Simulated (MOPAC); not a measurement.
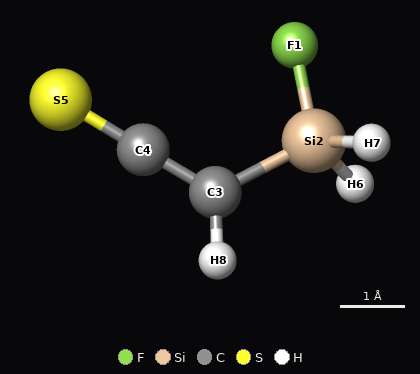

*The structure as given in the input (ball-and-stick view, seen at a tilt; atoms are numbered from 1 in the order of the input).*

**Frequency calculation, with input and output: C2H3FSSi (part 1 of 2)**

- system: C2H3FSSi, SMILES F[SiH2]C=C=S
- method: PM7-, closed shell, COSMO solvent water (MOPAC 23.2.5)

The geometry was optimised with PM7-.

Input (input.mop)
```
FORCE EPS=78.4 SINGLET THERMO PRECISE PM7- THREADS=1 AUX(PRECISION=6)
C2H3FSSi charge 0
F[SiH2]C=C=S
F     -1.271206 1    -0.336497 1     1.350614 1
Si     0.234548 1     0.042872 1     1.035269 1
C      0.442503 1     0.149121 1    -0.752075 1
C     -0.577169 1    -0.093880 1    -1.556223 1
S     -1.760265 1    -0.380689 1    -2.470413 1
H      0.554915 1     1.327800 1     1.659982 1
H      1.125168 1    -0.978483 1     1.591175 1
H      1.445612 1     0.424358 1    -1.141270 1
```

Launch command:
```bash
mopac input.mop
```

Output
```
MOPAC v23.2.5
PM7- CALCULATION RESULTS

 *  PM7        - The PM7 Hamiltonian to be used
 *  SINGLET    - SPIN STATE DEFINED AS A SINGLET
 *  EPS=78.4   - USE COSMO IMPLICIT SOLVATION MODEL
 *  PRECISE    - TIGHTER CRITERIA TO BE USED
 *  FORCE      - FORCE CALCULATION SPECIFIED
 *  THREADS=1  - MULTI-THREADING NOT USED
 *  AUX        - OUTPUT AUXILIARY INFORMATION
 *  THERMO     - THERMODYNAMIC QUANTITIES TO BE CALCULATED
FORCE EPS=78.4 SINGLET THERMO PRECISE PM7- THREADS=1 AUX(PRECISION=6)
 C2H3FSSi charge 0
 F[SiH2]C=C=S
   ATOM   CHEMICAL          X               Y               Z
  NUMBER   SYMBOL      (ANGSTROMS)     (ANGSTROMS)     (ANGSTROMS)

     1       F         -1.27120600  *  -0.33649700  *   1.35061400  *
     2      Si          0.23454800  *   0.04287200  *   1.03526900  *
     3       C          0.44250300  *   0.14912100  *  -0.75207500  *
     4       C         -0.57716900  *  -0.09388000  *  -1.55622300  *
     5       S         -1.76026500  *  -0.38068900  *  -2.47041300  *
     6       H          0.55491500  *   1.32780000  *   1.65998200  *
     7       H          1.12516800  *  -0.97848300  *   1.59117500  *
     8       H          1.44561200  *   0.42435800  *  -1.14127000  *

          CARTESIAN COORDINATES

    NO.       ATOM           X           Y           Z

     1         F         -1.2712     -0.3365      1.3506
     2        Si          0.2345      0.0429      1.0353
     3         C          0.4425      0.1491     -0.7521
     4         C         -0.5772     -0.0939     -1.5562
     5         S         -1.7603     -0.3807     -2.4704
     6         H          0.5549      1.3278      1.6600
     7         H          1.1252     -0.9785      1.5912
     8         H          1.4456      0.4244     -1.1413

           Empirical Formula: C2 H3 F Si S  =     8 atoms

      MOLECULAR POINT GROUP   :   Cs

 SINGLET STATE CALCULATION

      RHF CALCULATION, NO. OF DOUBLY OCCUPIED LEVELS = 14

          HEAT OF FORMATION =     -68.343750 KCALS/MOLE

          CARTESIAN COORDINATE DERIVATIVES

   NUMBER  ATOM         X            Y            Z

     1       F     -0.294718     0.051477     0.104707
     2      Si      0.460842    -0.160208     0.014146
     3       C      0.838612    -0.045947    -0.227829
     4       C     -0.681229    -0.101818     0.358627
     5       S     -0.285919     0.158386    -0.177182
     6       H     -0.241456     0.248327     0.128072
     7       H     -0.043645     0.087248    -0.281276
     8       H      0.247513    -0.237465     0.080734

 DIPOLE           X         Y         Z       TOTAL
 POINT-CHG.     4.909    -2.169     0.034     5.367
 HYBRID        -1.319     0.982    -0.006     1.644
 SUM            3.590    -1.187     0.027     3.781

          GRADIENT NORM =   1.47867

                              **** WARNING ****

           GRADIENT IS VERY LARGE FOR A THERMO CALCULATION
           RESULTS ARE LIKELY TO BE INACCURATE IF THERE ARE
           ANY LOW-LYING VIBRATIONS (LESS THAN ABOUT 400CM-1)
           GRADIENT NORM SHOULD BE LESS THAN ABOUT 1.0 FOR THERMO
           TO GIVE ACCURATE RESULTS

          TIME FOR SCF CALCULATION =    0.02

          TIME FOR DERIVATIVES     =    0.01

          MOLECULAR WEIGHT =  106.19

          ROTATIONAL CONSTANTS IN CM(-1)

          A =    0.26380979   B =    0.05297527   C =    0.04478423

           PRINCIPAL MOMENTS OF INERTIA IN UNITS OF 10**(-40)*GRAM-CM**2

          A =      106.1096   B =      528.4117   C =      625.0582

          ORIENTATION OF MOLECULE IN FORCE CALCULATION

    NO.       ATOM         X         Y         Z

     1          F      -0.9668   -1.6633    0.0141
     2         Si       0.6177   -1.6633    0.0141
     3          C       1.1965    0.0438    0.0141
     4          C       0.3294    1.0404   -0.0029
     5          S      -0.6816    2.1784   -0.0268
     6          H       1.1055   -2.3637    1.2038
     7          H       1.1089   -2.3669   -1.1729
     8          H       2.2931    0.2188    0.0306

    FIRST DERIVATIVES WILL BE USED IN THE CALCULATION OF SECOND DERIVATIVES

          ESTIMATED TIME TO COMPLETE CALCULATION =        2.25 SECONDS

    FOR POINT-GROUP Cs   THERE ARE   2 UNIQUE SYMMETRY FUNCTIONS.

 STEP:   1 TIME =     0.05 SECS, INTEGRAL =      0.05 TIME LEFT: 172799.93
 STEP:   2 TIME =     0.05 SECS, INTEGRAL =      0.11 TIME LEFT: 172799.87
 STEP:   3 TIME =     0.05 SECS, INTEGRAL =      0.16 TIME LEFT: 172799.82
 STEP:   4 TIME =     0.05 SECS, INTEGRAL =      0.21 TIME LEFT: 172799.76
 STEP:   5 TIME =     0.05 SECS, INTEGRAL =      0.27 TIME LEFT: 172799.71
 STEP:   6 TIME =     0.07 SECS, INTEGRAL =      0.34 TIME LEFT: 172799.64
 STEP:   7 TIME =     0.05 SECS, INTEGRAL =      0.39 TIME LEFT: 172799.58
 STEP:   8 TIME =     0.05 SECS, INTEGRAL =      0.45 TIME LEFT: 172799.53
 STEP:   9 TIME =     0.07 SECS, INTEGRAL =      0.52 TIME LEFT: 172799.46
 STEP:  10 TIME =     0.05 SECS, INTEGRAL =      0.57 TIME LEFT: 172799.41
 STEP:  11 TIME =     0.06 SECS, INTEGRAL =      0.63 TIME LEFT: 172799.35
 STEP:  12 TIME =     0.07 SECS, INTEGRAL =      0.70 TIME LEFT: 172799.28
 STEP:  13 TIME =     0.06 SECS, INTEGRAL =      0.75 TIME LEFT: 172799.22
 STEP:  14 TIME =     0.05 SECS, INTEGRAL =      0.81 TIME LEFT: 172799.17
 STEP:  15 TIME =     0.06 SECS, INTEGRAL =      0.87 TIME LEFT: 172799.11
 STEP:  16 TIME =     0.06 SECS, INTEGRAL =      0.93 TIME LEFT: 172799.05
 STEP:  17 TIME =     0.05 SECS, INTEGRAL =      0.98 TIME LEFT: 172798.99
 STEP:  18 TIME =     0.05 SECS, INTEGRAL =      1.04 TIME LEFT: 172798.94
 STEP:  19                       INTEGRAL =      1.04 TIME LEFT: 172798.94
 STEP:  20                       INTEGRAL =      1.04 TIME LEFT: 172798.94
 STEP:  21                       INTEGRAL =      1.04 TIME LEFT: 172798.94
 STEP:  22 TIME =     0.05 SECS, INTEGRAL =      1.09 TIME LEFT: 172798.89
 STEP:  23 TIME =     0.06 SECS, INTEGRAL =      1.14 TIME LEFT: 172798.83
 STEP:  24 TIME =     0.08 SECS, INTEGRAL =      1.22 TIME LEFT: 172798.75

(To convert to Hartree/Bohr^2, multiply by (10^(-21) x N x a0^2)/(4.184 x 627.51) =  0.0642)

           FORCE MATRIX IN MILLIDYNES/ANGSTROM

                  F  1      Si  2       C  3       C  4       S  5       H  6
 ------------------------------------------------------------------------------
     F    1   5.343124
    Si    2   4.781566   9.210788
     C    3   0.367164   2.104867  57.818865
     C    4   0.134811   0.739467  54.282914  60.573383
     S    5   0.064252   0.141069   1.516511   5.002134   6.345761
     H    6   0.299323   2.802388   0.225253   0.044676   0.023514   3.048465
     H    7   0.298040   2.816205   0.223598   0.043984   0.022698   0.155756
     H    8   0.031288   0.503877   3.079205   1.032694   0.139260   0.015618

                  H  7       H  8
 ------------------------------
     H    7   3.048465
     H    8   0.015623   3.951581

          HEAT OF FORMATION =     -68.343750 KCALS/MOLE

          ZERO POINT ENERGY      28.136 KCAL/MOL

           NORMAL COORDINATE ANALYSIS (Total motion = 1 Angstrom)

   Root No.       1         2         3         4         5         6         7         8

                 1 A"      1 A'      2 A'      2 A"      3 A'      3 A"      4 A'      4 A"

                  52.3      91.1     266.6     371.8     463.9     533.1     699.2     707.5

           1   -0.0004   -0.0164    0.0658   -0.0000    0.0082   -0.0001   -0.0331    0.0002
           2    0.0006    0.2562    0.1470    0.0000    0.0203    0.0002   -0.0139   -0.0002
           3    0.0649   -0.0031   -0.0007    0.0023   -0.0007    0.0185   -0.0005   -0.0296
           4    0.0004   -0.0141    0.0646    0.0001    0.0031    0.0002   -0.0008   -0.0002
           5   -0.0005    0.0371   -0.1046   -0.0001   -0.1234   -0.0003   -0.0510    0.0002
           6   -0.0576   -0.0004    0.0012   -0.0142    0.0011   -0.0378    0.0005    0.0269
           7   -0.0007    0.1244   -0.1081    0.0005   -0.0227    0.0001    0.1500    0.0002
           8    0.0009   -0.0067   -0.0509   -0.0006    0.0117   -0.0001    0.1031   -0.0003
           9    0.0965    0.0014   -0.0006   -0.0715    0.0001   -0.0084    0.0004   -0.0280
          10   -0.0002    0.0784   -0.1384   -0.0021    0.2018   -0.0001   -0.0319   -0.0001
          11    0.0003   -0.0465   -0.0761    0.0027    0.2094    0.0002   -0.0509    0.0001
          12    0.0336    0.0013   -0.0003    0.2988   -0.0002    0.0219    0.0004    0.0145
          13    0.0002   -0.0515   -0.0002    0.0004   -0.0733    0.0000   -0.0183    0.0001
          14   -0.0003   -0.1625    0.0583   -0.0005    0.0275   -0.0000    0.0336    0.0000
          15   -0.0332    0.0012   -0.0003   -0.0587   -0.0007   -0.0006   -0.0004   -0.0008
          16    0.0906   -0.0976    0.0112    0.0061   -0.0307   -0.0400   -0.1423    0.3569
          17   -0.1360   -0.0212   -0.1246    0.0304   -0.1234    0.2918   -0.1217    0.0829
          18   -0.1729   -0.0011    0.0067    0.0017    0.0121    0.1582    0.0150   -0.0778
          19   -0.0882   -0.0966    0.0107   -0.0062   -0.0298    0.0377   -0.1418   -0.3558
          20    0.1328   -0.0208   -0.1246   -0.0304   -0.1232   -0.2889   -0.1218   -0.0843
          21   -0.1766    0.0003   -0.0050    0.0021   -0.0103    0.1639   -0.0147   -0.0812
          22   -0.0016    0.1171   -0.1189    0.0034    0.0177   -0.0017    0.1068   -0.0011
          23    0.0021   -0.0196    0.0526   -0.0044   -0.2042    0.0022    0.2341    0.0013
          24    0.2383    0.0019   -0.0019   -0.4923    0.0027    0.2440   -0.0008    0.1510

   Root No.       9        10        11        12        13        14        15        16

                 5 A"      5 A'      6 A'      7 A'      8 A'      9 A'      6 A"     10 A'

                 773.4     791.4     808.6     867.4     902.5    1122.6    2287.8    2305.5

           1   -0.0000   -0.0184   -0.0043    0.1584    0.0983    0.0059    0.0000   -0.0007
           2    0.0000    0.0135    0.0054   -0.0040    0.0012   -0.0010   -0.0000    0.0005
           3    0.0043   -0.0001   -0.0001    0.0005    0.0002   -0.0000   -0.0010    0.0000
           4   -0.0001   -0.0167   -0.0216   -0.0978   -0.0795   -0.0106    0.0002   -0.0113
           5    0.0002   -0.0391    0.0073    0.0110   -0.0336    0.0072   -0.0002    0.0157
           6    0.0176    0.0002   -0.0002   -0.0004   -0.0003   -0.0001   -0.0266   -0.0003
           7    0.0007    0.0284    0.0185    0.0613   -0.0467   -0.0081    0.0000   -0.0000
           8   -0.0010    0.0186    0.0006   -0.0517    0.1208   -0.1023   -0.0000    0.0009
           9   -0.1075   -0.0001    0.0001    0.0016   -0.0011    0.0010   -0.0009   -0.0001
          10   -0.0003   -0.0052    0.0030    0.0263   -0.0616    0.0774    0.0000   -0.0004
          11    0.0003   -0.0116   -0.0120   -0.0778    0.1001   -0.0220   -0.0000    0.0003
          12    0.0346    0.0000    0.0001    0.0011   -0.0011    0.0008   -0.0001   -0.0000
          13   -0.0000   -0.0010   -0.0063   -0.0382    0.0557   -0.0185    0.0000    0.0001
          14   -0.0000    0.0033    0.0084    0.0460   -0.0636    0.0170   -0.0000   -0.0001
          15   -0.0012   -0.0000   -0.0001   -0.0010    0.0011   -0.0003   -0.0000    0.0001
          16   -0.1266    0.2726    0.3065   -0.0915   -0.0054    0.0154    0.1668    0.1618
          17   -0.1718    0.3226   -0.2134    0.0627   -0.0350    0.0332   -0.2362   -0.2256
          18   -0.0343    0.0855   -0.2555    0.0327   -0.0324    0.0056    0.3901    0.4016
          19    0.1271    0.2736    0.3029   -0.0896   -0.0053    0.0157   -0.1722    0.1670
          20    0.1712    0.3210   -0.2087    0.0622   -0.0341    0.0331    0.2431   -0.2327
          21   -0.0356   -0.0877    0.2635   -0.0339    0.0328   -0.0059    0.3835   -0.3955
          22   -0.0028    0.0227    0.0192    0.0910   -0.1076   -0.0867    0.0000   -0.0015
          23    0.0036    0.0018   -0.0141   -0.2765    0.3731    0.6934   -0.0000    0.0009
          24    0.4024   -0.0001    0.0003    0.0046   -0.0036   -0.0067   -0.0002   -0.0002

   Root No.      17        18

                11 A'     12 A'

                2632.9    4003.5

           1    0.0005    0.0004
           2    0.0002   -0.0001
           3   -0.0002   -0.0000
           4   -0.0018   -0.0004
           5   -0.0020    0.0007
           6    0.0001    0.0001
           7   -0.0531    0.3000
           8   -0.0192   -0.3405
           9   -0.0000    0.0052
          10   -0.0229   -0.3054
          11    0.0194    0.3510
          12   -0.0002   -0.0053
          13    0.0015    0.0036
          14   -0.0018   -0.0041
          15   -0.0000   -0.0000
          16    0.0004    0.0048
          17   -0.0006    0.0049
          18    0.0014    0.0016
          19    0.0008    0.0050
          20   -0.0006    0.0048
          21   -0.0012   -0.0014
          22    0.8977   -0.0566
          23    0.1114   -0.0197
          24    0.0056   -0.0001

           MASS-WEIGHTED COORDINATE ANALYSIS (NORMAL COORDINATES)

   Root No.       1         2         3         4         5         6         7         8

                 1 A"      1 A'      2 A'      2 A"      3 A'      3 A"      4 A'      4 A"

                  52.3      91.1     266.6     371.8     463.9     533.1     699.2     707.5

           1   -0.0027   -0.0449    0.2308   -0.0001    0.0271   -0.0011   -0.1696    0.0013
           2    0.0036    0.6995    0.5153    0.0001    0.0674    0.0013   -0.0712   -0.0018
           3    0.3980   -0.0085   -0.0024    0.0081   -0.0022    0.1383   -0.0025   -0.2163
           4    0.0030   -0.0467    0.2753    0.0004    0.0125    0.0023   -0.0051   -0.0020
           5   -0.0039    0.1233   -0.4457   -0.0005   -0.4970   -0.0032   -0.3176    0.0021
           6   -0.4296   -0.0015    0.0050   -0.0616    0.0044   -0.3446    0.0029    0.2397
           7   -0.0032    0.2700   -0.3013    0.0014   -0.0597    0.0003    0.6111    0.0010
           8    0.0042   -0.0146   -0.1419   -0.0018    0.0307   -0.0005    0.4202   -0.0017
           9    0.4702    0.0031   -0.0016   -0.2026    0.0003   -0.0503    0.0016   -0.1631
          10   -0.0011    0.1702   -0.3858   -0.0058    0.5313   -0.0008   -0.1300   -0.0004
          11    0.0015   -0.1010   -0.2121    0.0076    0.5512    0.0012   -0.2075    0.0008
          12    0.1639    0.0027   -0.0008    0.8465   -0.0006    0.1307    0.0017    0.0846
          13    0.0018   -0.1826   -0.0009    0.0019   -0.3154    0.0002   -0.1220    0.0005
          14   -0.0024   -0.5763    0.2654   -0.0025    0.1181   -0.0000    0.2238    0.0000
          15   -0.2645    0.0043   -0.0013   -0.2716   -0.0028   -0.0062   -0.0027   -0.0074
          16    0.1279   -0.0614    0.0091    0.0050   -0.0234   -0.0689   -0.1679    0.6015
          17   -0.1920   -0.0133   -0.1006    0.0250   -0.0942    0.5034   -0.1436    0.1397
          18   -0.2442   -0.0007    0.0054    0.0014    0.0092    0.2729    0.0177   -0.1312
          19   -0.1245   -0.0608    0.0087   -0.0050   -0.0227    0.0650   -0.1673   -0.5997
          20    0.1875   -0.0131   -0.1006   -0.0249   -0.0940   -0.4984   -0.1438   -0.1421
          21   -0.2494    0.0002   -0.0040    0.0018   -0.0079    0.2828   -0.0173   -0.1369
          22   -0.0023    0.0736   -0.0960    0.0028    0.0135   -0.0029    0.1260   -0.0018
          23    0.0030   -0.0123    0.0425   -0.0036   -0.1557    0.0037    0.2763    0.0021
          24    0.3366    0.0012   -0.0015   -0.4041    0.0020    0.4209   -0.0009    0.2544

   Root No.       9        10        11        12        13        14        15        16

                 5 A"      5 A'      6 A'      7 A'      8 A'      9 A'      6 A"     10 A'

                 773.4     791.4     808.6     867.4     902.5    1122.6    2287.8    2305.5

           1   -0.0001   -0.1194   -0.0283    0.6484    0.4002    0.0303    0.0000   -0.0042
           2    0.0002    0.0879    0.0356   -0.0162    0.0049   -0.0050   -0.0001    0.0033
           3    0.0291   -0.0009   -0.0005    0.0019    0.0009   -0.0002   -0.0060    0.0003
           4   -0.0008   -0.1319   -0.1731   -0.4867   -0.3935   -0.0660    0.0014   -0.0852
           5    0.0014   -0.3081    0.0584    0.0548   -0.1664    0.0446   -0.0018    0.1186
           6    0.1443    0.0016   -0.0017   -0.0022   -0.0016   -0.0007   -0.2005   -0.0024
           7    0.0040    0.1463    0.0969    0.1995   -0.1511   -0.0329    0.0000   -0.0002
           8   -0.0051    0.0961    0.0034   -0.1682    0.3912   -0.4166   -0.0000    0.0043
           9   -0.5751   -0.0004    0.0006    0.0053   -0.0037    0.0039   -0.0044   -0.0006
          10   -0.0013   -0.0270    0.0159    0.0855   -0.1993    0.3152    0.0000   -0.0019
          11    0.0017   -0.0597   -0.0630   -0.2532    0.3241   -0.0896   -0.0000    0.0014
          12    0.1852    0.0001    0.0007    0.0037   -0.0036    0.0031   -0.0006   -0.0001
          13   -0.0002   -0.0083   -0.0543   -0.2030    0.2944   -0.1227    0.0000    0.0011
          14   -0.0002    0.0275    0.0717    0.2445   -0.3364    0.1131   -0.0000   -0.0008
          15   -0.0102   -0.0000   -0.0011   -0.0055    0.0058   -0.0021   -0.0003    0.0010
          16   -0.1962    0.4073    0.4647   -0.0863   -0.0050    0.0182    0.2380    0.2318
          17   -0.2662    0.4820   -0.3235    0.0591   -0.0328    0.0391   -0.3369   -0.3232
          18   -0.0531    0.1278   -0.3874    0.0309   -0.0304    0.0066    0.5565    0.5753
          19    0.1970    0.4087    0.4593   -0.0844   -0.0050    0.0185   -0.2456    0.2393
          20    0.2652    0.4796   -0.3165    0.0586   -0.0320    0.0390    0.3469   -0.3334
          21   -0.0552   -0.1310    0.3996   -0.0319    0.0308   -0.0069    0.5471   -0.5666
          22   -0.0043    0.0340    0.0292    0.0858   -0.1009   -0.1023    0.0000   -0.0021
          23    0.0057    0.0027   -0.0214   -0.2606    0.3500    0.8176   -0.0000    0.0013
          24    0.6235   -0.0001    0.0004    0.0043   -0.0033   -0.0079   -0.0003   -0.0003

   Root No.      17        18

                11 A'     12 A'

                2632.9    4003.5

           1    0.0024    0.0008
           2    0.0009   -0.0003
           3   -0.0009   -0.0001
           4   -0.0104   -0.0010
           5   -0.0115    0.0016
           6    0.0003    0.0001
           7   -0.1969    0.4613
           8   -0.0713   -0.5236
           9   -0.0000    0.0080
          10   -0.0850   -0.4697
          11    0.0718    0.5398
          12   -0.0009   -0.0081
          13    0.0093    0.0092
          14   -0.0112   -0.0104
          15   -0.0001   -0.0001
          16    0.0004    0.0021
          17   -0.0007    0.0022
          18    0.0015    0.0007
          19    0.0008    0.0022
          20   -0.0006    0.0022
          21   -0.0013   -0.0006
          22    0.9638   -0.0252
          23    0.1196   -0.0088
          24    0.0060   -0.0000

          DESCRIPTION OF VIBRATIONS

 VIBRATION          1    1A"         ATOM PAIR     ENERGY CONTRIBUTION    RADIAL
 FREQUENCY            52.32         Si2 -- C 3         +29.4% (675.3%)      0.0%
 TRANSITION DIPOLE   0.0662         F 1 -- Si2         +16.1% (499.1%)      0.0%
 TRAVEL (Ang.)       0.7610         Si2 -- H 7         +13.9% (464.8%)     92.3%
 REDUCED MASS        2.2254         Si2 -- H 6         +13.9% (464.8%)     93.3%
 EFFECTIVE MASS    623.3765         Si2 -- C 4         +13.0% (449.7%)      0.0%
 FORCE CONSTANT      0.0036
```

The MOPAC run behind this (8 atoms in its input) took 1.6 s (wall time) on one thread of Arm Neoverse N1. The host was shared with other jobs.
